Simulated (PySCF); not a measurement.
**C2H3ClO (acetyl chloride) at 3 levels**

We compute a comparison of 3 runs (HF/3-21G, B2PLYP/cc-pVDZ, M06-2X/cc-pVDZ) of C2H3ClO (acetyl chloride). 

Program for the calculation: PySCF 2.14.0.

1 further run of the same task is left out (set aside as unsound or not needed).

### 1 The molecule

C2H3ClO: 7 atoms, total charge 0, spin state singlet. SMILES: `CC(=O)Cl`. The coordinates come from a PBE0-D4/def2-TZVP relaxation.

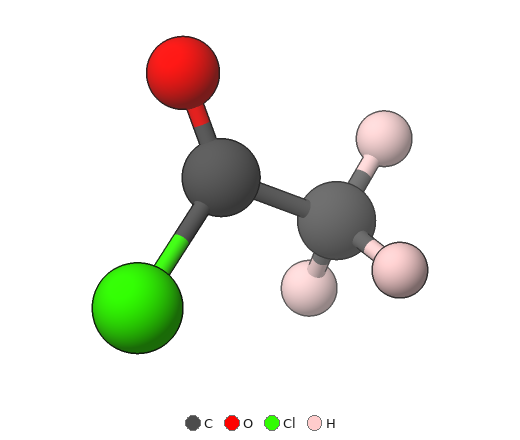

The structure, seen from a chosen angle (carbon dark grey, oxygen red, chlorine green, hydrogen pink).

### 2 The energy at HF/3-21G (run 1)

The input, run.py:

```python
from pyscf import gto

system = gto.M(
    atom='''
C      0.144710     0.666770     0.108700
C      0.017280    -0.815930     0.021550
O      0.681540    -1.630880     0.555040
Cl    -1.337090    -1.306820    -1.047030
H      0.973300     0.921250     0.767410
H     -0.788440     1.089970     0.484050
H      0.308710     1.075650    -0.889730
''',
    basis='3-21g',
    spin=0,
    charge=0,
    max_memory=1860,
    verbose=4,
)

calc0 = system.RHF()
calc0.conv_tol = 1e-10
calc0.kernel()
if not calc0.converged:
    calc0 = calc0.newton().run(calc0.mo_coeff, calc0.mo_occ)

e_tot = calc0.e_tot
print('E(%s) = %.9f' % ('HF', e_tot))
```

Started as:

```
$ OMP_NUM_THREADS=1 python run.py
```

Output:

```text
PySCF version 2.14.0

[... 65 lines left out ...]
converged SCF energy = -608.780569550619
E(HF) = -608.780569551
```

Run time: 0.86 s. Hardware: 1 thread of Arm Neoverse V1, shared host; peak memory 0.12 GiB.

### 3 The energy at B2PLYP/cc-pVDZ (run 2)

The input, input.py:

```python
from pyscf import gto, dft, mp

mol = gto.M(
    atom='''
C      0.144710     0.666770     0.108700
C      0.017280    -0.815930     0.021550
O      0.681540    -1.630880     0.555040
Cl    -1.337090    -1.306820    -1.047030
H      0.973300     0.921250     0.767410
H     -0.788440     1.089970     0.484050
H      0.308710     1.075650    -0.889730
''',
    verbose=3,
    basis='cc-pvdz',
    max_memory=1860,
)

mf = dft.RKS(mol)
mf.xc = '0.53*HF + 0.47*B88, 0.73*LYP'
mf.conv_tol = 1e-10
mf.grids.level = 5
mf.kernel()
if not mf.converged:
    mf = mf.newton().run(mf.mo_coeff, mf.mo_occ)

pt = mp.MP2(mf, frozen=8).run()
e_tot = mf.e_tot + 0.27 * pt.e_corr
print('PT2 part  %.8f' % (0.27 * pt.e_corr))
print('Final energy', e_tot)
```

Started as:

```
$ OMP_NUM_THREADS=1 python input.py
```

Output:

```text
converged SCF energy = -612.969700725766
E(RMP2) = -613.698196921717  E_corr = -0.728496195951325
E(SCS-RMP2) = -613.677378711746  E_corr = -0.707677985979995
PT2 part  -0.19669397
Final energy -613.1663946986727
```

Wall time 15 s (1 thread of Arm Neoverse V1, shared host); peak memory 0.38 GiB.

### 4 The energy at M06-2X/cc-pVDZ (run 3)

The input, run.py:

```python
# CC(=O)Cl
from pyscf import gto, dft

system = gto.M(
    atom=[
    ('C', (0.144710, 0.666770, 0.108700)),
    ('C', (0.017280, -0.815930, 0.021550)),
    ('O', (0.681540, -1.630880, 0.555040)),
    ('Cl', (-1.337090, -1.306820, -1.047030)),
    ('H', (0.973300, 0.921250, 0.767410)),
    ('H', (-0.788440, 1.089970, 0.484050)),
    ('H', (0.308710, 1.075650, -0.889730)),
],
    verbose=3,
    spin=0,
    basis='cc-pvdz',
    max_memory=1860,
)

mf = dft.RKS(system)
mf.xc = 'm06-2x'
mf.conv_tol = 1e-10
mf.grids.level = 5
mf.kernel()
if not mf.converged:
    mf = mf.newton().run(mf.mo_coeff, mf.mo_occ)

e_tot = mf.e_tot
print('E = %.10f Eh' % e_tot)
```

Started as:

```
$ OMP_NUM_THREADS=1 python run.py
```

Output:

```text
converged SCF energy = -613.379731252509
E = -613.3797312525 Eh
```

Run time: 28 s. Hardware: 1 thread of Arm Neoverse V1, shared host; peak memory 0.42 GiB.

### 5 The series

```
run           level  frozen core orbitals  integration grid  energy (Eh)  dipole moment (D)  HOMO energy (eV)  LUMO energy (eV)  wall time
  1        HF/3-21G                     –                 –  -608.780570               3.31            -12.14              3.60     0.86 s
  2  B2PLYP/cc-pVDZ                     8                 5  -613.166395               2.82             -9.80              0.92       15 s
  3  M06-2X/cc-pVDZ                     –                 5  -613.379731               2.75             -9.85              0.36       28 s
```

### 6 Outcome

| quantity | value |
| --- | --- |
| run 3: total energy | -613.37973 Eh |
| run 3: dipole moment | 2.75 D |
| run 3: HOMO energy | -9.85 eV |
| run 3: LUMO energy | 0.36 eV |
| run 3: HOMO–LUMO gap | 10.21 eV |

**Reading.** The dipole moment (its size) runs from 2.75 D (M06-2X/cc-pVDZ) to 3.31 D (HF/3-21G). The two ends differ in method and basis. The HOMO–LUMO gap runs from 10.21 eV (M06-2X/cc-pVDZ) to 15.74 eV (HF/3-21G). Totals of different functionals can't be ranked against each other. All runs together took 44 s, the longest 28 s.
